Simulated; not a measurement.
# I on Ca(100): change of the work function

How does I on the top site change the work function of Ca(100) as the layer fills?

Main program and level: unnamed code; plane-wave DFT, PBE, built-in PAW, in the first sound run; inputs show where later runs differ.

### Step 1. Starting point

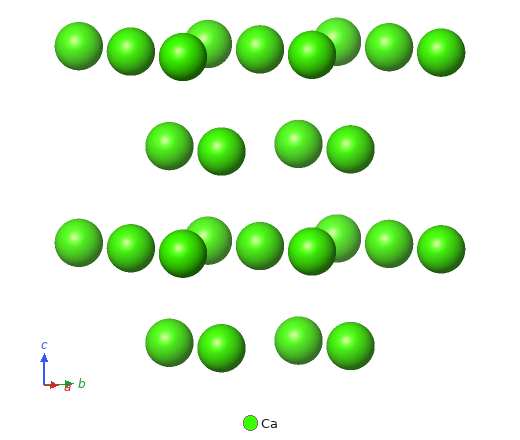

The cell as given, from the side, with the c axis up (calcium green). 2×2×1 cells are drawn. Some periodic images of atoms are drawn too.

The cell holds 4 atoms: 4 Ca. Its edges and angles: a = 3.946 Å, b = 3.946 Å, c = 26.370 Å, α = 90.0°, β = 90.0°, γ = 90.0°. Vacuum lies along c.

### Step 2. The clean slab

The bare slab comes first, as the zero from which every change is counted. The two lowest layers are held at bulk places and the upper ones relax. The dipole correction removes the false field that a one-sided slab makes across the periodic vacuum, so each face gets a flat vacuum level of its own.

File input.yaml:

```yaml
crystal:
  lattice:
    - [3.945655839, 0.0, 0.0]
    - [0.0, 3.945655839, 0.0]
    - [0.0, 0.0, 26.37]
  atoms:
    - { symbol: Ca, position: [0.5, 0.5, 0.3412969283] }
    - { symbol: Ca, position: [0.0, 0.0, 0.4470989761] }
    - { symbol: Ca, position: [0.5, 0.5, 0.5529010239] }
    - { symbol: Ca, position: [0.0, 0.0, 0.6587030717] }
kpoints:
  mp_grid: { grid: [8, 8, 1] }
hamiltonian:
  xc: pbe
scf:
  occupations: { method: fermi_dirac, width: 0.1 }
  convergence: { dr2_threshold: 1.0e-08 }
efield:
  axis: 3
  dipole_correction: true
  ramp_position: 0.97
  ramp_width: 0.06
relax:
  f_tol: 0.02
  max_steps: 60
  constraints: [{ sites: [0, 1] }]
output:
  write_potential: true
  write_density: true
  volumetric_format: npy
```

Started as:

```bash
$ dft run input.yaml --threads 4 --pin off --max-ram 12288MiB --backend cpu --events-out ev --progress --plain --runs-dir out
```

Numbers of over 12 decimals in the logs are rounded to 6 here.

What it wrote:

```text
Engine: dft, aarch64-unknown-linux-gnu
Pseudopotentials: kind: paw
Pseudopotential: Ca, paw, valence charge 10, recommended cutoff 420 eV (normal), Ca.paw
Functional definition: PBE
  parameter kappa = 0.804
  parameter beta = 0.066725
  exchange = pbe_x(kappa = kappa, mu = beta*pi^2/3)
  correlation = pbe_c(beta = beta)
Crystal: 4 atoms, lattice volume = 410.533 Å³
Basis set: ecut = 420 eV, 8073 PW (Γ), exchange–correlation on 54×54×360 points (8 copies of the dense FFT grid, shifted against one another)
Bands: 24, of which v1, the nominal top of the filled ones, is band 20 counted from 1 (19 counted from 0)
Symmetry: 8 space group operations
k-points: 15 of 64
Non-local potential: Ca, projectors of the file, l = 0: 3, l = 1: 2, l = 2: 2
PAW form: soft (Blöchl's): semilocal exchange-correlation on the pseudo side does not see the compensation charge
PAW one-centre angular grid: Ca, 110 points (default); XC on 64 Gauss nodes
Initial density: superposition of atomic densities (neutral atoms: chi_scale 0, normalization atom), corrected by the library's trained network
Initial wavefunctions: pseudopotential atomic-orbital guess
Functional: x = pbe(κ = 0.804, μ = 0.219515), c = pbe(β = 0.066725)
SCF iter   1: F=—  HF=-7266.633509 eV  |F-HF|=—  |Δ(HF+E_count)|=         —  Δρ=1.82e-3  dr2=3.38e-1  ethr=1.77e-3  p=0.000 e·Å  D=9.96e-16 V/Å  ΔV_dip=-0.00 eV  dr2_dipole=2.90e-9  V_vac-E_F(+/−)=2.63/2.63 eV  ⟨swp⟩=11.8  Hψ=4765  notcnv=0
efield: sawtooth ramp at fractional position 0.9700 (set: `efield.ramp_position`, or a place that a band, a saddle search or an elastic batch's reference lends), width 0.0600; the density the first Hamiltonian is built on has a dipole p = 0.000 e·Å; the dipole correction subtracts the counter field D = 9.96e-16 V/Å, which shifts the + side's vacuum level by -0.00 eV against the − side's; the planar-averaged density in the ramp window peaks in size at 1.9e-5 e/Å³
automatic band count: the SCF goes on with 28 bands, as 24 were too few: the levels above may hold too much charge
preconditioner: auto → LDOS  [metal: Δε(μ)=0.012 eV  Ē_g=2.282 eV  σ=0.100 eV  W_gap=0.03  n_scr=42 (ndim 8)  ℏωp=5.2 eV  f_vac=0.496  D(μ)=5.60/eV (n_scr^D=12)  β→1.0]
SCF iter   2: F=—  HF=-7266.615108 eV  |F-HF|=—  |Δ(HF+E_count)|=   1.84e-2  Δρ=7.87e-4  dr2=5.32e-3  ethr=8.46e-4  p=-0.000 e·Å  D=-8.34e-5 V/Å  ΔV_dip=0.00 eV  dr2_dipole=2.24e-6  V_vac-E_F(+/−)=2.79/2.79 eV  ⟨swp⟩=2.2  Hψ=575  notcnv=0
SCF iter   3: F=—  HF=-7266.615677 eV  |F-HF|=—  |Δ(HF+E_count)|=   5.69e-4  Δρ=5.50e-4  dr2=3.99e-3  ethr=1.33e-5  p=0.000 e·Å  D=1.54e-5 V/Å  ΔV_dip=-0.00 eV  dr2_dipole=3.10e-6  V_vac-E_F(+/−)=2.76/2.76 eV  ⟨swp⟩=2.0  Hψ=702  notcnv=0
SCF iter   4: F=—  HF=-7266.615202 eV  |F-HF|=—  |Δ(HF+E_count)|=   4.75e-4  Δρ=1.41e-4  dr2=8.86e-4  ethr=9.97e-6  p=0.000 e·Å  D=2.60e-5 V/Å  ΔV_dip=-0.00 eV  dr2_dipole=1.46e-6  V_vac-E_F(+/−)=2.76/2.76 eV  ⟨swp⟩=1.9  Hψ=507  notcnv=0
SCF iter   5: F=—  HF=-7266.615168 eV  |F-HF|=—  |Δ(HF+E_count)|=   3.46e-5  Δρ=3.75e-5  dr2=4.04e-5  ethr=2.22e-6  p=0.000 e·Å  D=1.74e-5 V/Å  ΔV_dip=-0.00 eV  dr2_dipole=3.11e-8  V_vac-E_F(+/−)=2.76/2.77 eV  ⟨swp⟩=1.0  Hψ=420  notcnv=0
SCF iter   6: F=—  HF=-7266.615213 eV  |F-HF|=—  |Δ(HF+E_count)|=   4.50e-5  Δρ=8.74e-6  dr2=3.87e-7  ethr=1.01e-7  p=0.000 e·Å  D=7.59e-6 V/Å  ΔV_dip=-0.00 eV  dr2_dipole=9.49e-9  V_vac-E_F(+/−)=2.77/2.77 eV  ⟨swp⟩=2.1  Hψ=498  notcnv=0
SCF iter   7: F=—  HF=-7266.615368 eV  |F-HF|=—  |Δ(HF+E_count)|=   1.55e-4  Δρ=2.59e-6  dr2=1.06e-7  ethr=9.67e-10  p=0.000 e·Å  D=3.54e-6 V/Å  ΔV_dip=-0.00 eV  dr2_dipole=6.28e-10  V_vac-E_F(+/−)=2.77/2.77 eV  ⟨swp⟩=2.4  Hψ=795  notcnv=0
SCF iter   8: F=-7266.615368 eV  HF=-7266.615368 eV  |F-HF|=5.27e-9  |Δ(HF+E_count)|=   8.71e-9  Δρ=8.35e-7  dr2=8.35e-9  ethr=2.50e-11  p=0.000 e·Å  D=1.08e-6 V/Å  ΔV_dip=-0.00 eV  dr2_dipole=1.07e-10  V_vac-E_F(+/−)=2.77/2.77 eV  ⟨swp⟩=7.5  Hψ=2614  notcnv=0
SCF 1 converged in 8 iterations: F = -7266.615368 eV  dr2 = 8.35e-9
  greatest PAW one-centre occupation: 0.996 electrons in one spin orbital (limit 2), on the Ca atom at site 3 (counted from 0), in its partial waves of l = 0
relax step   1: F+E_penalty+E_count = -7266.61536813 eV  Δ(F+E_penalty+E_count) = +0.000e0 eV  max|allowed force component| = 1.343e-1 eV/Å  Δτ_max = 0.0000 Å  (8 SCF iters, accepted)
Bands: 28, of which v1, the nominal top of the filled ones, is band 20 counted from 1 (19 counted from 0)
Initial density: handed on by an earlier stage of this run
Initial wavefunctions: those handed on with the density
iter 1 solved again at ethr=3.34e-4 eV; its pass at ethr=3.10e-3 eV (dr2=1.34e-1 eV) is discarded
SCF iter   1: F=—  HF=-7266.626305 eV  |F-HF|=—  |Δ(HF+E_count)|=         —  Δρ=9.84e-4  dr2=4.63e-2  ethr=3.34e-4  p=0.000 e·Å  D=1.08e-6 V/Å  ΔV_dip=-0.00 eV  dr2_dipole=1.51e-3  V_vac-E_F(+/−)=2.78/2.78 eV  ⟨swp⟩=1.0  Hψ=1753  notcnv=0
efield: sawtooth ramp at fractional position 0.9700 (set: `efield.ramp_position`, or a place that a band, a saddle search or an elastic batch's reference lends), width 0.0600; the density the first Hamiltonian is built on has a dipole p = 0.000 e·Å; the dipole correction subtracts the counter field D = 1.08e-6 V/Å, which shifts the + side's vacuum level by -0.00 eV against the − side's; the planar-averaged density in the ramp window peaks in size at 4.9e-7 e/Å³
eigensolver tolerance schedule: the retry pair's looser diagonalisation over-reported the residual by 1.89 of it (diagonalisation noise at 0.30 of the residual, at the tolerance the schedule requests for it); recorded, not acted on — ethr = c·dr2/N_el stays at c = 1.0e-1
preconditioner: auto → LDOS  [metal: Δε(μ)=0.039 eV  Ē_g=2.312 eV  σ=0.100 eV  W_gap=0.10  n_scr=42 (ndim 8)  ℏωp=5.2 eV  f_vac=0.501  D(μ)=5.21/eV (n_scr^D=12)  β→1.0]
SCF iter   2: F=—  HF=-7266.623969 eV  |F-HF|=—  |Δ(HF+E_count)|=   2.34e-3  Δρ=4.89e-4  dr2=4.78e-3  ethr=1.16e-4  p=0.007 e·Å  D=3.08e-3 V/Å  ΔV_dip=-0.08 eV  dr2_dipole=5.29e-4  V_vac-E_F(+/−)=2.68/2.77 eV  ⟨swp⟩=1.7  Hψ=516  notcnv=0
SCF iter   3: F=—  HF=-7266.623406 eV  |F-HF|=—  |Δ(HF+E_count)|=   5.63e-4  Δρ=1.98e-4  dr2=5.24e-4  ethr=1.20e-5  p=0.003 e·Å  D=1.16e-3 V/Å  ΔV_dip=-0.03 eV  dr2_dipole=9.33e-6  V_vac-E_F(+/−)=2.74/2.77 eV  ⟨swp⟩=2.0  Hψ=618  notcnv=0
SCF iter   4: F=—  HF=-7266.623375 eV  |F-HF|=—  |Δ(HF+E_count)|=   3.14e-5  Δρ=6.86e-5  dr2=5.41e-5  ethr=1.31e-6  p=0.002 e·Å  D=8.48e-4 V/Å  ΔV_dip=-0.02 eV  dr2_dipole=4.48e-7  V_vac-E_F(+/−)=2.75/2.77 eV  ⟨swp⟩=2.0  Hψ=612  notcnv=0
SCF iter   5: F=—  HF=-7266.623383 eV  |F-HF|=—  |Δ(HF+E_count)|=   8.30e-6  Δρ=1.53e-5  dr2=4.09e-6  ethr=1.35e-7  p=0.001 e·Å  D=5.27e-4 V/Å  ΔV_dip=-0.01 eV  dr2_dipole=8.62e-7  V_vac-E_F(+/−)=2.76/2.77 eV  ⟨swp⟩=2.0  Hψ=692  notcnv=0
SCF iter   6: F=—  HF=-7266.623545 eV  |F-HF|=—  |Δ(HF+E_count)|=   1.61e-4  Δρ=5.02e-6  dr2=1.70e-7  ethr=1.02e-8  p=0.001 e·Å  D=4.51e-4 V/Å  ΔV_dip=-0.01 eV  dr2_dipole=1.92e-8  V_vac-E_F(+/−)=2.76/2.77 eV  ⟨swp⟩=2.1  Hψ=576  notcnv=0
SCF iter   7: F=—  HF=-7266.623545 eV  |F-HF|=—  |Δ(HF+E_count)|=   5.18e-8  Δρ=1.59e-6  dr2=2.04e-8  ethr=4.25e-10  p=0.001 e·Å  D=4.41e-4 V/Å  ΔV_dip=-0.01 eV  dr2_dipole=2.51e-9  V_vac-E_F(+/−)=2.76/2.77 eV  ⟨swp⟩=2.0  Hψ=762  notcnv=0
SCF iter   8: F=-7266.623545 eV  HF=-7266.623545 eV  |F-HF|=2.01e-9  |Δ(HF+E_count)|=   1.32e-8  Δρ=5.41e-7  dr2=2.23e-9  ethr=2.50e-11  p=0.001 e·Å  D=4.39e-4 V/Å  ΔV_dip=-0.01 eV  dr2_dipole=1.06e-10  V_vac-E_F(+/−)=2.76/2.77 eV  ⟨swp⟩=8.5  Hψ=2399  notcnv=0
SCF 2 converged in 8 iterations: F = -7266.623545 eV  dr2 = 2.23e-9
relax step   2: F+E_penalty+E_count = -7266.62354474 eV  Δ(F+E_penalty+E_count) = -8.177e-3 eV  max|allowed force component| = 7.941e-2 eV/Å  Δτ_max = 0.0957 Å  (8 SCF iters, accepted)
SCF iter   1: F=—  HF=-7266.629748 eV  |F-HF|=—  |Δ(HF+E_count)|=         —  Δρ=1.26e-3  dr2=7.83e-2  ethr=2.12e-3  p=0.001 e·Å  D=4.39e-4 V/Å  ΔV_dip=-0.01 eV  dr2_dipole=6.31e-3  V_vac-E_F(+/−)=2.78/2.79 eV  ⟨swp⟩=5.9  Hψ=1442  notcnv=0
efield: sawtooth ramp at fractional position 0.9700 (set: `efield.ramp_position`, or a place that a band, a saddle search or an elastic batch's reference lends), width 0.0600; the density the first Hamiltonian is built on has a dipole p = 0.001 e·Å; the dipole correction subtracts the counter field D = 4.39e-4 V/Å, which shifts the + side's vacuum level by -0.01 eV against the − side's; the planar-averaged density in the ramp window peaks in size at 4.8e-7 e/Å³
preconditioner: auto → LDOS  [metal: Δε(μ)=0.056 eV  Ē_g=2.339 eV  σ=0.100 eV  W_gap=0.14  n_scr=42 (ndim 8)  ℏωp=5.2 eV  f_vac=0.507  D(μ)=5.06/eV (n_scr^D=12)  β→1.0]
SCF iter   2: F=—  HF=-7266.628177 eV  |F-HF|=—  |Δ(HF+E_count)|=   1.57e-3  Δρ=6.81e-4  dr2=1.68e-2  ethr=1.96e-4  p=0.007 e·Å  D=3.01e-3 V/Å  ΔV_dip=-0.08 eV  dr2_dipole=5.49e-3  V_vac-E_F(+/−)=2.70/2.78 eV  ⟨swp⟩=1.5  Hψ=558  notcnv=0
SCF iter   3: F=—  HF=-7266.627358 eV  |F-HF|=—  |Δ(HF+E_count)|=   8.18e-4  Δρ=2.73e-4  dr2=1.48e-3  ethr=4.19e-5  p=0.004 e·Å  D=1.60e-3 V/Å  ΔV_dip=-0.04 eV  dr2_dipole=7.13e-5  V_vac-E_F(+/−)=2.73/2.78 eV  ⟨swp⟩=2.0  Hψ=473  notcnv=0
SCF iter   4: F=—  HF=-7266.627390 eV  |F-HF|=—  |Δ(HF+E_count)|=   3.16e-5  Δρ=2.13e-4  dr2=3.84e-4  ethr=3.70e-6  p=0.004 e·Å  D=1.55e-3 V/Å  ΔV_dip=-0.04 eV  dr2_dipole=6.46e-6  V_vac-E_F(+/−)=2.73/2.77 eV  ⟨swp⟩=2.0  Hψ=629  notcnv=0
SCF iter   5: F=—  HF=-7266.627313 eV  |F-HF|=—  |Δ(HF+E_count)|=   7.69e-5  Δρ=3.89e-5  dr2=5.78e-5  ethr=9.61e-7  p=0.003 e·Å  D=1.29e-3 V/Å  ΔV_dip=-0.03 eV  dr2_dipole=1.12e-5  V_vac-E_F(+/−)=2.74/2.78 eV  ⟨swp⟩=2.2  Hψ=525  notcnv=0
SCF iter   6: F=—  HF=-7266.627314 eV  |F-HF|=—  |Δ(HF+E_count)|=   1.22e-6  Δρ=1.50e-5  dr2=2.10e-6  ethr=1.45e-7  p=0.002 e·Å  D=1.09e-3 V/Å  ΔV_dip=-0.03 eV  dr2_dipole=1.61e-7  V_vac-E_F(+/−)=2.75/2.78 eV  ⟨swp⟩=1.9  Hψ=459  notcnv=0
SCF iter   7: F=—  HF=-7266.627468 eV  |F-HF|=—  |Δ(HF+E_count)|=   1.54e-4  Δρ=2.86e-6  dr2=6.90e-8  ethr=5.24e-9  p=0.002 e·Å  D=1.06e-3 V/Å  ΔV_dip=-0.03 eV  dr2_dipole=2.29e-9  V_vac-E_F(+/−)=2.75/2.78 eV  ⟨swp⟩=2.0  Hψ=687  notcnv=0
SCF iter   8: F=—  HF=-7266.627468 eV  |F-HF|=—  |Δ(HF+E_count)|=   1.99e-8  Δρ=1.25e-6  dr2=3.50e-8  ethr=2.50e-11  p=0.002 e·Å  D=1.06e-3 V/Å  ΔV_dip=-0.03 eV  dr2_dipole=4.95e-9  V_vac-E_F(+/−)=2.75/2.78 eV  ⟨swp⟩=9.3  Hψ=2629  notcnv=0
SCF iter   9: F=-7266.627468 eV  HF=-7266.627468 eV  |F-HF|=3.67e-10  |Δ(HF+E_count)|=   5.30e-9  Δρ=4.33e-7  dr2=2.98e-9  ethr=2.50e-11  p=0.002 e·Å  D=1.05e-3 V/Å  ΔV_dip=-0.03 eV  dr2_dipole=1.66e-10  V_vac-E_F(+/−)=2.75/2.78 eV  ⟨swp⟩=6.8  Hψ=2317  notcnv=0
SCF 3 converged in 9 iterations: F = -7266.627468 eV  dr2 = 2.98e-9
relax step   3: F+E_penalty+E_count = -7266.62746792 eV  Δ(F+E_penalty+E_count) = -3.923e-3 eV  max|allowed force component| = 1.149e-2 eV/Å  Δτ_max = 0.1311 Å  (9 SCF iters, accepted)
NSCF: frozen V_eff on 15 k-points
the band table was solved once a step of the walk had ended and its energy, with any forces and stress, was formed, with the checks that follow a solve (2325 applications of the Hamiltonian). They found nothing against the state; the energy, forces and stress were not computed again (output.eigenvalues in the input reference)
SCF converged after 9 iterations
Free energy (F): -7266.627468 eV
Harris-Foulkes:  -7266.627468 eV  (|F-HF|=3.67e-10)
Internal energy: -7266.459936 eV  (E = F + TS)
E sigma→0 (E₀):  -7266.543702 eV
Entropy (-TS):   -0.167532 eV (-41.883 meV/atom)
Fermi energy:    0.519595 eV
Dipole field:    D = 0.001065 V/Å  (p = 0.002415 e·Å, saw-weighted, corrected)
Work function:   Φ+ = 2.7479 eV   Φ− = 2.7760 eV
Levels:          The Fermi level and band energies are counted from a zero that moves with the ramp; work functions are not
--- Per-component energies (eV) ---
  E_band       = -886.541755
  E_kinetic    = 1099.762000
  E_local      = -18002.782225  (includes V_loc(G=0)·N_el)
  E_nonlocal   = 254.592520
  E_hartree    = 8347.567091
  E_xc         = -542.031842
  E_vxc        = -675.465542  (∫ρ·V_xc dr)
  E_paw        = -3432.867266  (= ΣΔE_a)
  E_vpaw       = -257.789225  (= ΣTr[D̂ρ^β])
  E_aug_tail   = -0.000024  (compensation charges beyond the density's cutoff)
  E_efield     = 0.000001  (sawtooth field / dipole correction)
  E_vefield    = 0.003231  (∫n·V_field dr)
  E_ewald      = 5009.299810
  E_smearing   = -0.167532  (= −TS)
  E_closure    = -0.000000  (closes the sum)
  Σ components = -7266.627468   (vs F -7266.627468, Δ=0.00e0)
--- Forces (eV/Å), atoms counted from 1 ---
  atom   1  Ca    -0.00000000     0.00000000     0.13517463
  atom   2  Ca    -0.00000000     0.00000000    -0.13335918
  atom   3  Ca    -0.00000000     0.00000000    -0.01148561
  atom   4  Ca     0.00000000     0.00000000     0.00965260
  max |Σ_I F_I| component: 1.76e-5 eV/Å
--- Band table (eV; the first three rows and the last of 15) ---
  k-point 0: bands = [... 16 lower, -3.2747, -2.6241, -1.5928, -0.4931, 0.9537, 1.0808, 1.0997, 1.3382, ... 4 higher]
  k-point 1: bands = [... 16 lower, -3.1036, -2.4601, -1.4379, -0.3505, 1.0160, 1.0676, 1.1762, 1.3212, ... 4 higher]
  k-point 2: bands = [... 16 lower, -2.6074, -1.9896, -1.0030, 0.0429, 0.8016, 1.1040, 1.1579, 1.4053, ... 4 higher]
  k-point 14: bands = [... 16 lower, 0.2118, 0.2135, 0.5899, 0.5976, 1.0419, 1.0419, 1.0797, 1.0797, ... 4 higher]
--- Relaxed structure (3 steps of the walk, 3 accepted, 0 SCFs on fresh bases) ---
  F+E_penalty+E_count = -7266.62746792 eV   max|allowed force component| = 1.149e-2 eV/Å
  atoms:
    - { symbol: Ca, position: [0.5, 0.5, 0.3412969283] }
    - { symbol: Ca, position: [0.0, 0.0, 0.447099] }
    - { symbol: Ca, position: [0.5, 0.5, 0.550001] }
    - { symbol: Ca, position: [0, 0.0, 0.650104] }
```

Wall time 13 s (4 threads of Arm Neoverse V2, shared host); peak memory 0.65 GiB.

The steps of the relaxation:

```tsv
step	energy less that of the first step (eV)	largest force component (eV/Å)
1	0.0000	0.1343
2	-0.0082	0.0794
3	-0.0121	0.0115
```

The run keeps the 8 symmetry operations that it works with, so distortions that break them were not tested.

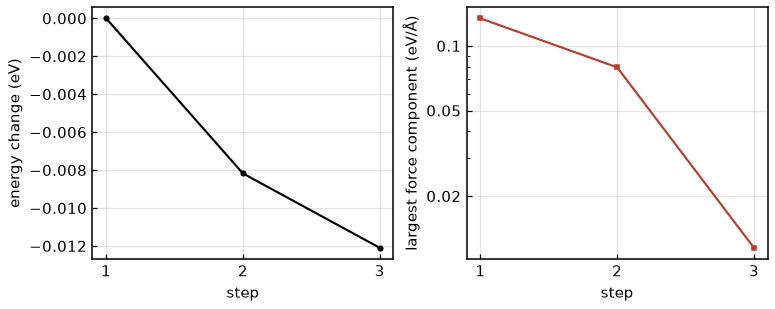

Energy and largest force along the relaxation.

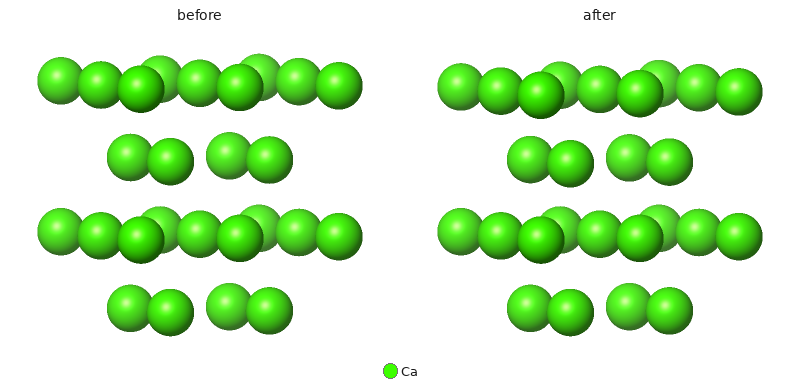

Before and after, at one scale.

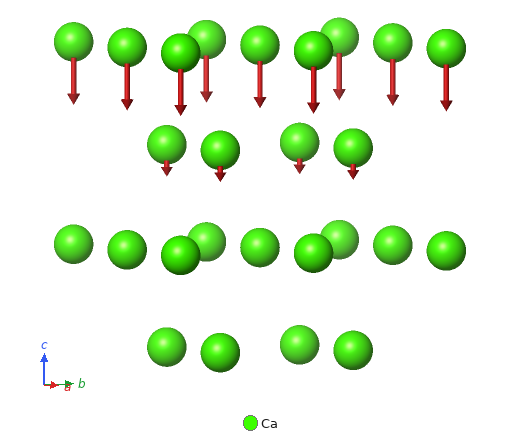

Displacements in the relaxation, exaggerated; the longest in the cell stands for 0.23 Å. 2×2×1 cells are drawn. Some periodic images of atoms are drawn too.

The atoms that moved most (Å):

```tsv
atom	dx	dy	dz	length
Ca4	0.000	0.000	-0.227	0.227
Ca3	0.000	0.000	-0.076	0.076
```

The relaxed structure:

```xyz
4
Lattice="3.9457 0.0000 0.0000 0.0000 3.9457 0.0000 0.0000 0.0000 26.3700" Properties=species:S:1:pos:R:3
Ca    1.9728    1.9728    9.0000
Ca    0.0000    0.0000   11.7900
Ca    1.9728    1.9728   14.5035
Ca    0.0000    0.0000   17.1433
```

This step gave:

| Item | Value |
| --- | --- |
| energy at zero smearing | -7266.5437 eV |
| work function, upper face | 2.748 eV |
| work function, lower face | 2.776 eV |
| dipole along the normal | 0.002415 e·Å |
| step between the vacuum levels | -0.02807 eV |

Running mean over 2.79 Å of the planar mean; the ramp of the sawtooth is left out. The electron's electrostatic potential energy less the Fermi level by z:

```tsv
z (Å)	electron's electrostatic potential energy less the Fermi level (eV)
4	2.77
5	2.74
6	2.54
7	1.45
8	-1.84
9	-3.02
10	-2.89
11	-2.77
12	-2.82
13	-3.05
14	-2.86
15	-2.94
16	-3.36
17	-3.08
18	-2.20
19	1.08
20	2.44
21	2.70
22	2.74
23	2.75
```

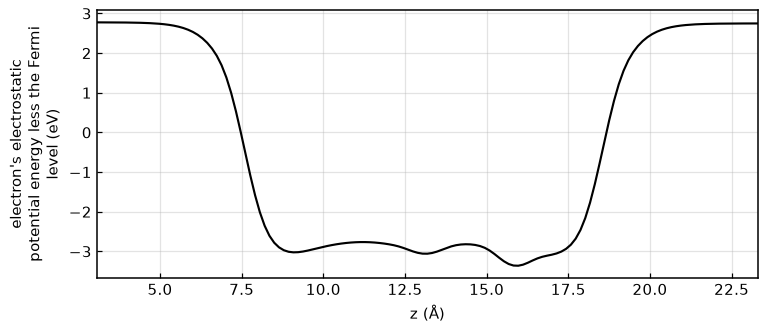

Electron's electrostatic potential energy less the Fermi level, plotted against z.

The relaxation took 3 steps and lowered the energy by 0.012 eV; the largest force on the free atoms ends at 0.011 eV/Å.

The work function of the upper face is 2.75 eV.

(Part 1 of 6 ends here.)

[Logs are printed without paths, hosts, clocks, repeated set-up lines and the standing remarks that a program may print on its own settings, such as how far it seeks lower states.]

[Hosts, paths, dates, database ids (printed as entryN), source tags and the programs' standing remarks are cut or masked in the printed files.]

[Maps of the electrostatic potential energy from the program leave out the sawtooth potential of an applied field or a dipole correction, so their vacuum need not be flat; planar profiles and work functions include it.]
